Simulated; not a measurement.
# Band structure of In₂Se₂ monolayer in an electric field

In₂Se₂ monolayer; a = 4.027 Å in the plane. A PBE calculation by the program (a plane-wave cutoff of 420 eV and 12 × 12 × 1 k-points). The field stands at right angles to the layer. Each panel has its zero at its own valence-band top.

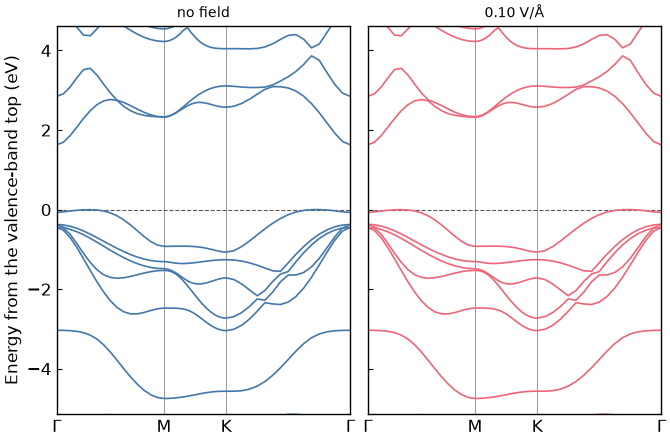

| field | gap on the path (eV) | smallest vertical gap (eV) | valence top | conduction bottom |
| --- | --- | --- | --- | --- |
| no field | 1.63 | 1.70 | between Γ and K (about 25 % of the way from Γ) | Γ |
| 0.10 V/Å | 1.63 | 1.70 | between Γ and K (about 25 % of the way from Γ) | Γ |

The gap on this path changes by less than 0.01 eV. Gaps from PBE tend to fall short of measured ones, often by a third or more. Spin–orbit coupling is left out.

What the underlying runs cost (PBE-D3(BJ), InSe, 4 atoms, k-mesh 12×12×1, cutoff 420 eV), all on 2 threads of Arm Neoverse V2, shared host:

| run | wall time |
| --- | --- |
| SCF, bands and DOS | 19 s |
| SCF and bands | 19 s |
